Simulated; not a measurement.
# SnBiO4: what a guessed cell relaxes into, part 2 of 3

Aim: relax a trial structure of SnBiO4 and see where it ends.

DFT PBE, scalar-relativistic, plane waves, PAW.

## 3. Coarse relaxation

input.yaml reads:

```yaml
crystal:
  lattice:
    - [4.8914172, 0.0, 0.0]
    - [0.0, 4.8914172, 0.0]
    - [0.0, 0.0, 4.90607493]
  atoms:
    - { symbol: Sn, position: [0.0, 0.0, 0.5] }
    - { symbol: Bi, position: [0.5, 0.5, 0.5] }
    - { symbol: O, position: [0.0, 0.5, 0.34980749] }
    - { symbol: O, position: [0.5, 0.0, 0.65019251] }
    - { symbol: O, position: [0.5, 0.5, 0.0] }
    - { symbol: O, position: [0.0, 0.0, 0.0] }
basis:
  ecutwfc: 420
kpoints:
  mp_grid: { grid: [4, 4, 4] }
hamiltonian:
  xc: pbe
scf:
  occupations: { method: gaussian, width: 0.1 }
  lower_state_search: "off"
output:
  forces: true
  stress: true
  eigenvalues: true
relax:
  adjacent_minimum: "off"
  f_tol: 0.04
  max_steps: 70
  cell: { stress_tol: 0.4 }
```

Launch:

```console
$ dft run input.yaml --threads 1 --pin off --max-ram 2560MiB --backend cpu --events-out ev --progress --plain --runs-dir out
```

Standard output:

```text
Warning: RAYON_NUM_THREADS=1 ignored (pool sized by the plan → 1); use --threads N
Engine: dft, aarch64-unknown-linux-gnu
Pseudopotentials: kind: paw
Pseudopotential: Sn, paw, valence charge 14, recommended cutoff 420 eV (normal), Sn.paw
Pseudopotential: Bi, paw, valence charge 15, recommended cutoff 420 eV (normal), Bi.paw
Pseudopotential: O, paw, valence charge 6, recommended cutoff 420 eV (normal), O.paw
Functional definition: PBE
  parameter kappa = 0.804
  parameter beta = 0.06672455060314922
  exchange = pbe_x(kappa = kappa, mu = beta*pi^2/3)
  correlation = pbe_c(beta = beta)
Crystal: 6 atoms, lattice volume = 117.383 Å³
Basis set: ecut = 420 eV, 2309 PW (Γ), exchange–correlation on 72×72×72 points (8 copies of the dense FFT grid, shifted against one another)
Bands: 33, of which v1, the nominal top of the filled ones, is band 27 counted from 1 (26 counted from 0)
Symmetry: 8 space group operations
Space group: P-4m2 (ITA 115), of the structure as read, at distance tolerance 4.9e-5 Å
k-points: 18 of 64 (time reversal used)
Non-local potential: Sn, projectors of the file, l = 0: 2, l = 1: 2, l = 2: 2, l = 3: 2
Non-local potential: Bi, projectors of the file, l = 0: 2, l = 1: 2, l = 2: 2, l = 3: 2
Non-local potential: O, projectors of the file, l = 0: 2, l = 1: 2, l = 2: 1
PAW form: soft (Blöchl's): semilocal exchange-correlation on the pseudo side does not see the compensation charge
PAW one-centre angular grid: Sn, 590 points (default); XC on 64 Gauss nodes
PAW one-centre angular grid: Bi, 590 points (default); XC on 64 Gauss nodes
PAW one-centre angular grid: O, 110 points (default); XC on 64 Gauss nodes
Initial density: superposition of atomic densities (neutral atoms: chi_scale 0, normalization atom), corrected by the library's trained network
Initial wavefunctions: pseudopotential atomic-orbital guess
Functional: x = pbe(κ = 0.804, μ = 0.2195149727645171), c = pbe(β = 0.06672455060314922)
SCF iter   1: F=—  HF=-20680.757104 eV  |F-HF|=—  |Δ(HF+E_count)|=         —  Δρ=1.37e-2  dr2=1.16e-1  ethr=1.77e-3  ⟨swp⟩=7.0  Hψ=2707  notcnv=0  defer=1
preconditioner: auto → LDOS  [metal: Δε(μ)=0.004 eV  Ē_g=15.302 eV  σ=0.100 eV  W_gap=0.02  n_scr=26 (ndim 8)  ℏωp=25.0 eV  f_vac=0.098  D(μ)=11.84/eV (n_scr^D=170)  β→1.0]
SCF iter   2: F=—  HF=-20680.752901 eV  |F-HF|=—  |Δ(HF+E_count)|=   4.20e-3  Δρ=1.50e-2  dr2=3.55e-1  ethr=2.18e-4  ⟨swp⟩=2.0  Hψ=1080  notcnv=0  defer=6  recentre
SCF iter   3: F=—  HF=-20680.739105 eV  |F-HF|=—  |Δ(HF+E_count)|=   1.38e-2  Δρ=5.33e-3  dr2=4.73e-2  ethr=2.18e-4  ⟨swp⟩=1.2  Hψ=577  notcnv=0  defer=7
SCF iter   4: F=—  HF=-20680.739577 eV  |F-HF|=—  |Δ(HF+E_count)|=   4.73e-4  Δρ=3.24e-3  dr2=1.51e-2  ethr=8.92e-5  ⟨swp⟩=1.0  Hψ=571  notcnv=0  defer=6
SCF iter   5: F=—  HF=-20680.738871 eV  |F-HF|=—  |Δ(HF+E_count)|=   7.07e-4  Δρ=1.10e-3  dr2=1.72e-3  ethr=2.85e-5  ⟨swp⟩=1.0  Hψ=571  notcnv=0  defer=6
SCF iter   6: F=—  HF=-20680.738856 eV  |F-HF|=—  |Δ(HF+E_count)|=   1.41e-5  Δρ=2.09e-4  dr2=6.79e-5  ethr=3.25e-6  ⟨swp⟩=1.0  Hψ=571  notcnv=0  defer=6
SCF iter   7: F=—  HF=-20680.738815 eV  |F-HF|=—  |Δ(HF+E_count)|=   4.18e-5  Δρ=1.02e-4  dr2=1.23e-5  ethr=1.28e-7  ⟨swp⟩=1.3  Hψ=582  notcnv=0  defer=4
SCF iter   8: F=—  HF=-20680.738815 eV  |F-HF|=—  |Δ(HF+E_count)|=   3.57e-7  Δρ=2.01e-5  dr2=3.74e-7  ethr=2.32e-8  ⟨swp⟩=1.4  Hψ=579  notcnv=0  defer=4
SCF iter   9: F=-20680.738815 eV  HF=-20680.738815 eV  |F-HF|=2.11e-8  |Δ(HF+E_count)|=   1.35e-7  Δρ=5.82e-6  dr2=4.01e-8  ethr=1.89e-10  ⟨swp⟩=10.1  Hψ=2667  notcnv=0
SCF 1 converged in 9 iterations: F = -20680.738815 eV  dr2 = 4.01e-8
relax step   1: F+E_penalty+E_count = -20680.73881509 eV  Δ(F+E_penalty+E_count) = +0.000e0 eV  max|allowed force component| = 1.963e0 eV/Å  Δτ_max = 0.0000 Å  P = -14.995 GPa  Ω = 117.383 Å³  (9 SCF iters, dr2 threshold 1.00e-7 eV, accepted)
Crystal: 6 atoms, lattice volume = 108.654 Å³
Basis set: ecut = 420 eV, 2107 PW (Γ), exchange–correlation on 72×72×72 points (8 copies of the dense FFT grid, shifted against one another)
Initial density: handed on by an earlier stage of this run
Initial wavefunctions: those handed on with the density
iter 1 solved again at ethr=1.40e-3 eV; its pass at ethr=3.10e-3 eV (dr2=7.43e-1 eV) is discarded
SCF iter   1: F=—  HF=-20682.420872 eV  |F-HF|=—  |Δ(HF+E_count)|=         —  Δρ=2.57e-2  dr2=7.45e-1  ethr=1.40e-3  ⟨swp⟩=1.3  Hψ=2995  notcnv=0
preconditioner: auto → LDOS  [metal: Δε(μ)=0.028 eV  Ē_g=15.939 eV  σ=0.100 eV  W_gap=0.16  n_scr=26 (ndim 8)  ℏωp=25.9 eV  f_vac=0.083  D(μ)=8.77/eV (n_scr^D=92)  β→1.0]
SCF iter   2: F=—  HF=-20682.333267 eV  |F-HF|=—  |Δ(HF+E_count)|=   8.76e-2  Δρ=1.05e-2  dr2=1.23e-1  ethr=1.40e-3  ⟨swp⟩=2.0  Hψ=847  notcnv=0
SCF iter   3: F=—  HF=-20682.333416 eV  |F-HF|=—  |Δ(HF+E_count)|=   1.49e-4  Δρ=4.67e-3  dr2=2.89e-2  ethr=2.32e-4  ⟨swp⟩=2.0  Hψ=959  notcnv=0  defer=17
SCF iter   4: F=—  HF=-20682.331909 eV  |F-HF|=—  |Δ(HF+E_count)|=   1.51e-3  Δρ=1.86e-3  dr2=4.96e-3  ethr=5.46e-5  ⟨swp⟩=2.2  Hψ=795  notcnv=0  defer=17
SCF iter   5: F=—  HF=-20682.331940 eV  |F-HF|=—  |Δ(HF+E_count)|=   3.09e-5  Δρ=1.01e-3  dr2=1.62e-3  ethr=9.35e-6  ⟨swp⟩=1.0  Hψ=569  notcnv=0  defer=17
SCF iter   6: F=—  HF=-20682.331926 eV  |F-HF|=—  |Δ(HF+E_count)|=   1.35e-5  Δρ=7.02e-4  dr2=7.94e-4  ethr=3.06e-6  ⟨swp⟩=1.0  Hψ=569  notcnv=0  defer=17
SCF iter   7: F=—  HF=-20682.331927 eV  |F-HF|=—  |Δ(HF+E_count)|=   6.24e-7  Δρ=2.02e-4  dr2=6.33e-5  ethr=1.50e-6  ⟨swp⟩=1.0  Hψ=569  notcnv=0  defer=17
SCF iter   8: F=—  HF=-20682.331923 eV  |F-HF|=—  |Δ(HF+E_count)|=   3.82e-6  Δρ=3.93e-5  dr2=1.72e-6  ethr=1.19e-7  ⟨swp⟩=1.0  Hψ=570  notcnv=0  defer=17
SCF iter   9: F=-20682.331923 eV  HF=-20682.331923 eV  |F-HF|=2.77e-8  |Δ(HF+E_count)|=   8.33e-9  Δρ=9.77e-6  dr2=8.91e-8  ethr=1.13e-9  ⟨swp⟩=9.4  Hψ=2680  notcnv=0
SCF 2 converged in 9 iterations: F = -20682.331923 eV  dr2 = 8.91e-8
relax step   2: F+E_penalty+E_count = -20682.33192292 eV  Δ(F+E_penalty+E_count) = -1.593e0 eV  max|allowed force component| = 1.614e0 eV/Å  Δτ_max = 0.1230 Å  P = -13.606 GPa  Ω = 108.654 Å³  energy of the carried Pulay correction = +2.400e-2 eV  (9 SCF iters, dr2 threshold 6.00e-7 eV, accepted)
Crystal: 6 atoms, lattice volume = 101.337 Å³
Basis set: ecut = 420 eV, 1991 PW (Γ), exchange–correlation on 72×72×72 points (8 copies of the dense FFT grid, shifted against one another)
iter 1 solved again at ethr=2.18e-3 eV; its pass at ethr=3.10e-3 eV (dr2=1.16e0 eV) is discarded
SCF iter   1: F=—  HF=-20683.662578 eV  |F-HF|=—  |Δ(HF+E_count)|=         —  Δρ=3.07e-2  dr2=1.16e0  ethr=2.18e-3  ⟨swp⟩=1.2  Hψ=2996  notcnv=0
preconditioner: auto → LDOS  [metal: Δε(μ)=0.040 eV  Ē_g=16.519 eV  σ=0.100 eV  W_gap=0.22  n_scr=26 (ndim 8)  ℏωp=26.9 eV  f_vac=0.069  D(μ)=3.05/eV (n_scr^D=18)  β→1.0]
SCF iter   2: F=—  HF=-20683.551512 eV  |F-HF|=—  |Δ(HF+E_count)|=   1.11e-1  Δρ=1.34e-2  dr2=1.87e-1  ethr=2.18e-3  ⟨swp⟩=2.2  Hψ=850  notcnv=0
SCF iter   3: F=—  HF=-20683.531576 eV  |F-HF|=—  |Δ(HF+E_count)|=   1.99e-2  Δρ=4.96e-3  dr2=3.51e-2  ethr=3.53e-4  ⟨swp⟩=2.2  Hψ=997  notcnv=0  defer=30
SCF iter   4: F=—  HF=-20683.530487 eV  |F-HF|=—  |Δ(HF+E_count)|=   1.09e-3  Δρ=2.18e-3  dr2=6.73e-3  ethr=6.62e-5  ⟨swp⟩=1.1  Hψ=565  notcnv=0  defer=30
SCF iter   5: F=—  HF=-20683.530135 eV  |F-HF|=—  |Δ(HF+E_count)|=   3.53e-4  Δρ=1.48e-3  dr2=3.40e-3  ethr=1.27e-5  ⟨swp⟩=1.1  Hψ=565  notcnv=0  defer=30
SCF iter   6: F=—  HF=-20683.530044 eV  |F-HF|=—  |Δ(HF+E_count)|=   9.10e-5  Δρ=6.58e-4  dr2=6.55e-4  ethr=6.42e-6  ⟨swp⟩=1.0  Hψ=564  notcnv=0  defer=30
SCF iter   7: F=—  HF=-20683.530036 eV  |F-HF|=—  |Δ(HF+E_count)|=   7.70e-6  Δρ=1.44e-4  dr2=2.95e-5  ethr=1.24e-6  ⟨swp⟩=1.0  Hψ=564  notcnv=0  defer=30
SCF iter   8: F=—  HF=-20683.530046 eV  |F-HF|=—  |Δ(HF+E_count)|=   9.93e-6  Δρ=2.21e-5  dr2=3.53e-7  ethr=1.13e-9  ⟨swp⟩=9.8  Hψ=3096  notcnv=0
SCF iter   9: F=-20683.530046 eV  HF=-20683.530046 eV  |F-HF|=7.30e-8  |Δ(HF+E_count)|=   1.27e-7  Δρ=8.97e-6  dr2=8.96e-8  ethr=6.67e-10  ⟨swp⟩=3.3  Hψ=2265  notcnv=0
SCF 3 converged in 9 iterations: F = -20683.530046 eV  dr2 = 8.96e-8
relax step   3: F+E_penalty+E_count = -20683.53004604 eV  Δ(F+E_penalty+E_count) = -1.198e0 eV  max|allowed force component| = 1.405e0 eV/Å  Δτ_max = 0.0784 Å  P = -11.619 GPa  Ω = 101.337 Å³  energy of the carried Pulay correction = +4.559e-2 eV  (9 SCF iters, dr2 threshold 6.00e-7 eV, accepted)
[... 13 lines left out ...]
relax step   4: F+E_penalty+E_count = -20684.50213805 eV  Δ(F+E_penalty+E_count) = -9.721e-1 eV  max|allowed force component| = 1.246e0 eV/Å  Δτ_max = 0.0789 Å  P = -8.094 GPa  Ω = 94.509 Å³  energy of the carried Pulay correction = +6.710e-2 eV  (8 SCF iters, dr2 threshold 6.00e-7 eV, accepted)
[... 11 lines left out ...]
relax step   5: F+E_penalty+E_count = -20685.10490624 eV  Δ(F+E_penalty+E_count) = -6.028e-1 eV  max|allowed force component| = 7.266e-1 eV/Å  Δτ_max = 0.2000 Å  P = -1.487 GPa  Ω = 88.569 Å³  energy of the carried Pulay correction = +8.697e-2 eV  (6 SCF iters, dr2 threshold 6.00e-7 eV, accepted)
[... 10 lines left out ...]
relax step   6: F+E_penalty+E_count = -20685.25812741 eV  Δ(F+E_penalty+E_count) = -1.532e-1 eV  max|allowed force component| = 1.610e-1 eV/Å  Δτ_max = 0.2000 Å  P = -0.921 GPa  Ω = 88.201 Å³  energy of the carried Pulay correction = +8.824e-2 eV  (5 SCF iters, dr2 threshold 6.00e-7 eV, accepted)
[... 10 lines left out ...]
relax step   7: F+E_penalty+E_count = -20685.27006519 eV  Δ(F+E_penalty+E_count) = -1.194e-2 eV  max|allowed force component| = 1.017e-2 eV/Å  Δτ_max = 0.0530 Å  P = +0.210 GPa  Ω = 87.409 Å³  energy of the carried Pulay correction = +9.099e-2 eV  (5 SCF iters, dr2 threshold 6.00e-7 eV, accepted)
[... 11 lines left out ...]
relax step   8: F+E_penalty+E_count = -20685.24141480 eV  Δ(F+E_penalty+E_count) = +2.865e-2 eV  max|allowed force component| = 1.017e-2 eV/Å  Δτ_max = 0.0000 Å  P = -0.295 GPa  Ω = 87.409 Å³  stress off target by 4.59e-1 GPa  SCF on the basis re-selected at this cell (its energy is not comparable with the rows above)  (6 SCF iters)
[... 9 lines left out ...]
relax step   9: F+E_penalty+E_count = -20685.24237726 eV  Δ(F+E_penalty+E_count) = -9.625e-4 eV  max|allowed force component| = 3.336e-4 eV/Å  Δτ_max = 0.0034 Å  P = +0.013 GPa  Ω = 87.218 Å³  energy of the carried Pulay correction = +7.580e-4 eV  (4 SCF iters, dr2 threshold 5.26e-7 eV, accepted)
iter 1 solved again at ethr=4.06e-8 eV; its pass at ethr=3.10e-3 eV (dr2=2.15e-5 eV) is discarded
SCF iter   1: F=—  HF=-20685.242207 eV  |F-HF|=—  |Δ(HF+E_count)|=         —  Δρ=1.64e-5  dr2=7.44e-8  ethr=4.06e-8  ⟨swp⟩=4.2  Hψ=4472  notcnv=0
preconditioner: auto → LDOS  [insulator: Δε(μ)=0.149 eV  Ē_g=18.056 eV  σ=0.100 eV  W_gap=0.61  n_scr=26 (ndim 8)  ℏωp=28.9 eV  f_vac=0.058  D(μ)=1.54/eV (n_scr^D=6)  ε∞_Penn≈3.6  β→1.0]
SCF iter   2: F=—  HF=-20685.241932 eV  |F-HF|=—  |Δ(HF+E_count)|=   2.75e-4  Δρ=1.04e-5  dr2=2.89e-8  ethr=1.40e-10  ⟨swp⟩=3.2  Hψ=1385  notcnv=0
SCF iter   3: F=—  HF=-20685.241932 eV  |F-HF|=—  |Δ(HF+E_count)|=   1.03e-8  Δρ=4.03e-6  dr2=4.99e-9  ethr=5.46e-11  ⟨swp⟩=1.8  Hψ=786  notcnv=0
SCF iter   4: F=-20685.241932 eV  HF=-20685.241932 eV  |F-HF|=1.09e-10  |Δ(HF+E_count)|=   2.53e-9  Δρ=1.21e-6  dr2=5.32e-10  ethr=7.25e-12  ⟨swp⟩=7.3  Hψ=2602  notcnv=0
SCF 10 converged in 4 iterations: F = -20685.241932 eV  dr2 = 5.32e-10
relax step  10: F+E_penalty+E_count = -20685.24193215 eV  Δ(F+E_penalty+E_count) = +4.451e-4 eV  max|allowed force component| = 3.498e-4 eV/Å  Δτ_max = 0.0000 Å  P = +0.004 GPa  Ω = 87.218 Å³  stress off target by 5.52e-3 GPa  SCF on the basis re-selected at this cell (its energy is not comparable with the rows above)  (4 SCF iters)
basis re-selected at this cell: Δ(F+E_penalty+E_count) = +4.451e-4 eV, ΔP = -0.009 GPa vs the last step (what re-selecting the basis moved, of the pressure what is left beyond the Pulay correction that the steps carried, after the strain that the cell walked since its last selection, with what the two solves' SCF thresholds leave and, on support functions, any second-order correction that the steps lacked; it is no measure of the basis error at this ecutwfc). This SCF's stress stands 5.52e-3 GPa from its target on what of the cell is left free (relax.cell.stress_tol is 4.00e-1 GPa) and its largest allowed force component is 3.50e-4 eV/Å (relax.f_tol is 4.00e-2 eV/Å): within both
SCF converged after 4 iterations
Free energy (F): -20685.241932 eV
Harris-Foulkes:  -20685.241932 eV  (|F-HF|=1.09e-10)
Internal energy: -20685.234210 eV  (E = F + TS)
E sigma→0 (E₀):  -20685.238071 eV
Entropy (-TS):   -0.007722 eV (-1.287 meV/atom)
Fermi energy:    8.059982 eV
--- Per-component energies (eV) ---
  E_band       = -229.206523
  E_kinetic    = 1183.490204
  E_local      = -3789.312546  (includes V_loc(G=0)·N_el)
  E_nonlocal   = 730.363925
  E_hartree    = 1528.848284
  E_xc         = -822.883806
  E_vxc        = -609.794671  (∫ρ·V_xc dr)
  E_paw        = -15443.129279  (= ΣΔE_a)
  E_vpaw       = -801.659153  (= ΣTr[D̂ρ^β])
  E_aug_tail   = 0.009260  (compensation charges beyond the density's cutoff)
  E_ewald      = -4072.620251
  E_smearing   = -0.007722  (= −TS)
  E_closure    = -0.000000  (closes the sum)
  Σ components = -20685.241932   (vs F -20685.241932, Δ=0.00e0)
--- Forces (eV/Å), atoms counted from 1 ---
  atom   1  Sn     0.00000000     0.00000000     0.00000000
  atom   2  Bi    -0.00000000    -0.00000000     0.00000000
  atom   3  O      0.00000000     0.00000000     0.00034977
  atom   4  O     -0.00000000    -0.00000000    -0.00034977
  atom   5  O      0.00000000     0.00000000     0.00000000
  atom   6  O     -0.00000000    -0.00000000    -0.00000000
  max |Σ_I F_I| component: 6.10e-20 eV/Å
--- Stress (GPa, compression-positive) ---
        0.002857       0.000000       0.000000
        0.000000       0.002857       0.000000
        0.000000       0.000000       0.005518
  P = ⅓ Tr σ = 0.0037 GPa (0.037 kbar)
--- Band table (eV; the first three rows and the last of 18) ---
  k-point 0: bands = ["-14.9217", "-14.5438", "-14.3397", "-14.1094", "-14.1094", "-13.7482", "-13.4314", "-13.3299", "-13.1299", "-13.1299", "-10.7569", "-8.4419", "-8.0056", "-7.3648", "1.8243", "1.8243", "2.1719", "2.2566", "3.3158", "4.2158", "4.2158", "6.2180", "6.5578", "6.6643", "6.7634", "6.7634", "7.4073", "7.4073", "15.4574", "15.4574", "16.6760", "16.7389", "18.2230"]
  k-point 1: bands = ["-14.7189", "-14.5429", "-14.3393", "-14.1220", "-14.1220", "-13.5768", "-13.4310", "-13.3297", "-13.1388", "-13.1388", "-10.5239", "-8.4351", "-8.3355", "-7.9944", "-0.5463", "1.9990", "1.9990", "2.0872", "4.3180", "4.3180", "5.3946", "6.4136", "6.6453", "6.6453", "7.3144", "7.4484", "7.4484", "8.8972", "14.9300", "14.9300", "16.0575", "17.0555", "17.9895"]
  k-point 2: bands = ["-14.5419", "-14.4983", "-14.3389", "-14.1346", "-14.1346", "-13.4305", "-13.3865", "-13.3295", "-13.1477", "-13.1477", "-9.9997", "-9.0739", "-8.5646", "-8.4283", "-1.4423", "1.5000", "2.1886", "2.1886", "4.4215", "4.4215", "5.5614", "6.2754", "6.5007", "6.5007", "7.5057", "7.5057", "9.9192", "11.4081", "14.4944", "14.4944", "14.7776", "17.3968", "17.3968"]
  k-point 17: bands = ["-14.4302", "-14.3370", "-14.3261", "-14.1391", "-14.1391", "-13.3615", "-13.3614", "-13.3271", "-13.1499", "-13.1499", "-9.4857", "-9.4857", "-9.0167", "-8.5984", "-3.6695", "-0.8056", "5.1075", "5.1075", "5.6409", "5.7140", "6.2420", "6.2431", "7.5686", "7.5686", "7.7150", "7.7150", "9.8838", "9.8838", "11.7482", "13.6061", "13.8115", "14.5759", "14.7538"]
--- Relaxed structure (8 steps of the walk, 8 accepted, 2 SCFs on fresh bases) ---
  F+E_penalty+E_count = -20685.24193215 eV   max|allowed force component| = 3.498e-4 eV/Å   (the final SCF, on the basis selected at the relaxed cell)
  cell:  # Å, volume = 87.2179 Å³
    - [4.65596795801003, -3.8480200341704045e-34, 1.0582055093968612e-33]
    - [-3.8480200341704045e-34, 4.65596795801003, 0.0]
    - [1.0613765516545634e-33, 0.0, 4.023331021667212]
  atoms:
    - { symbol: Sn, position: [-2.8581790458969126e-35, 0.0, 0.5000000000000001] }
    - { symbol: Bi, position: [0.5, 0.5, 0.5000000000000001] }
    - { symbol: O, position: [-2.1576047559923143e-34, 0.5, 0.49997501363661667] }
    - { symbol: O, position: [0.5, 5.345529420184391e-51, 0.5000249863633833] }
    - { symbol: O, position: [0.5, 0.5, 0.0] }
    - { symbol: O, position: [-1.889217898498676e-35, -2.5737787947340145e-85, -1.0295115178936058e-84] }
```

It took 73 s on 1 thread of Arm Neoverse V2, shared host; peak memory 0.38 GiB.

Relaxation path:

```
step  E - E(step 1) (eV/cell)  largest force component (eV/Å)  pressure (GPa)  volume (Å³)
   1                   0.0000                          1.9632          -15.00       117.38
   2                  -1.5931                          1.6139          -13.61       108.65
   3                  -2.7912                          1.4051          -11.62       101.34
   4                  -3.7633                          1.2459           -8.09        94.51
   5                  -4.3661                          0.7266           -1.49        88.57
   6                  -4.5193                          0.1610           -0.92        88.20
   7                  -4.5312                          0.0102            0.21        87.41
   8                  -4.5026                          0.0102           -0.29        87.41
   9                  -4.5036                          0.0003            0.01        87.22
  10                  -4.5031                          0.0003            0.00        87.22
```

Step 1 is the start. Steps 8, 10 each repeat the geometry before them on a plane-wave basis chosen anew, so the energy can jump there without any move.

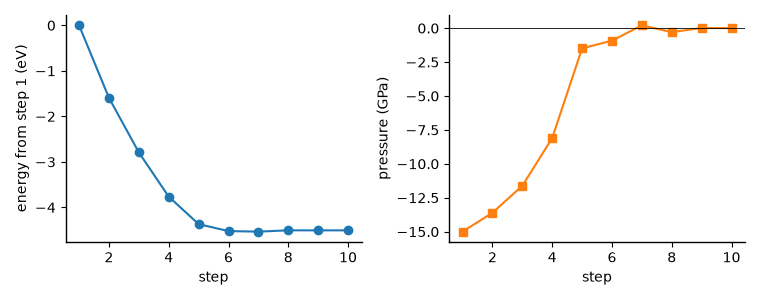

Energy and pressure along the relaxation.

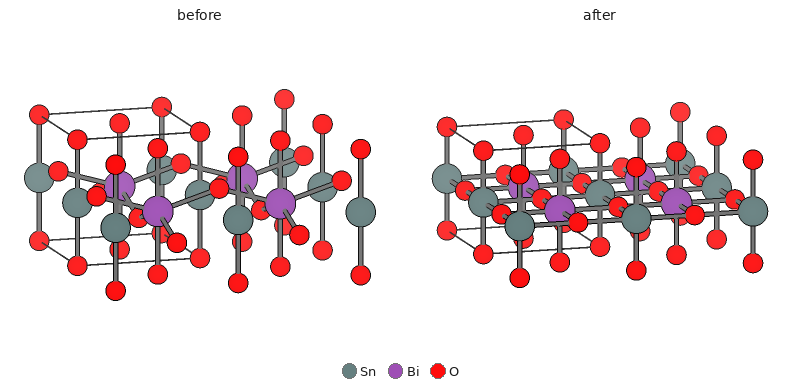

The structure before (left) and after (right) the relaxation, drawn at the same scale.

|  | before | after | change |
| --- | --- | --- | --- |
| a (Å) | 4.891 | 4.656 | -4.8 % |
| b (Å) | 4.891 | 4.656 | -4.8 % |
| c (Å) | 4.906 | 4.023 | -18.0 % |
| volume (Å³/atom) | 19.56 | 14.54 | -25.7 % |
| shortest distance (Å) | 2.453 | 2.012 | -18.0 % |
| space group (0.01 Å) | P-4m2 | P4/mmm | changed |

[end of part 2 of 3]
